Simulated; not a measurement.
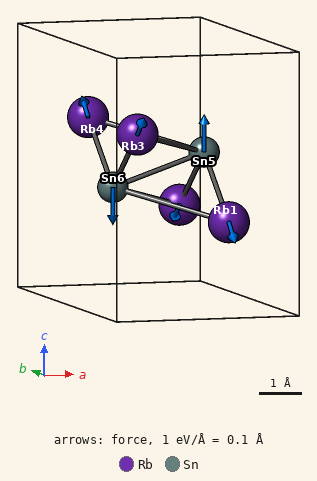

Starting geometry of crystalline Rb2Sn (built on the random type) (coarse preliminary run) with the computed forces as blue arrows. The picture is a ball-and-stick view of the cell of the calculation, seen slightly off an axis.

Case: random cell with space group Pmma (No. 51).

Level of theory: DFT PBE, scalar-relativistic, plane waves, PAW.

The input:
```yaml
crystal:
  lattice:
    - [4.6480135353, 0.0, 0.0]
    - [0.0, 8.206770606, 0.0]
    - [0.0, 0.0, 6.4568963983]
  atoms:
    - { symbol: Rb, position: [0.75, 0.25, 0.3279940115] }
    - { symbol: Rb, position: [0.75, 0.75, 0.3279940115] }
    - { symbol: Rb, position: [0.25, 0.25, 0.6720059885] }
    - { symbol: Rb, position: [0.25, 0.75, 0.6720059885] }
    - { symbol: Sn, position: [0.75, 0.5, 0.5609953811] }
    - { symbol: Sn, position: [0.25, 0.5, 0.4390046189] }
basis:
  ecutwfc: 420
kpoints:
  mp_grid: { grid: [4, 2, 4] }
hamiltonian:
  xc: pbe
scf:
  occupations: { method: gaussian, width: 0.1 }
  lower_state_search: "off"
output:
  forces: true
  stress: true
  eigenvalues: true
relax:
  adjacent_minimum: "off"
  f_tol: 0.04
  max_steps: 70
  cell: { stress_tol: 0.4 }
```

Run as
```bash
dft run input.yaml --threads 1 --pin off --max-ram 2560MiB --backend cpu --events-out ev --progress --plain --runs-dir out
```

### Is this structure relaxed? If not, where do the atoms go?

It isn't relaxed: the largest force vector, on Sn atoms, is 9.35 eV/Å. The final displacements follow the starting forces only in part (cosine between the two patterns 0.69). Over 6 accepted moves (7 points after the start) the energy falls by 2136 meV per atom. Largest force component: 9.3 eV/Å at the start, 0.013 eV/Å at the end. Pressure: 22.94 GPa at the start and 0.13 GPa at the end. The SCF was repeated once at an unchanged geometry on a basis and grid sized afresh for the cell, which shifted the energy by 10.3 meV per atom at most. The largest moves relative to the cell, 0.77 Å, are those of Rb1, Rb2, Rb3 and Rb4. Rb3 goes along +c. By element the largest moves are Rb 0.77 Å, Sn 0.36 Å. The volume changes by +53.3 %, with a 4.648 → 4.951 Å (+6.5 %), b 8.207 → 9.600 Å (+17.0 %), c 6.457 → 7.945 Å (+23.0 %). Near-neighbour distances that change, for instance: Rb1–Rb3 3.215 → 4.931 Å, Rb1–Sn5 2.544 → 3.842 Å, Sn5–Sn6 2.454 → 2.995 Å, Rb1–Sn6 3.182 → 3.701 Å. Bond angles that change, for instance: Sn6–Rb2–Sn6 93.8° → 84.0°. The space group stays Pmma (No. 51). Cost: 2.3 min on 1 thread of Intel(R) Xeon(R) Platinum 8259CL CPU @ 2.50GHz (Skylake/Cascade Lake), with other jobs on the host, peak memory 0.68 GiB.

Limits of the set-up: the k-point mesh is coarse for a cell with partly filled bands.
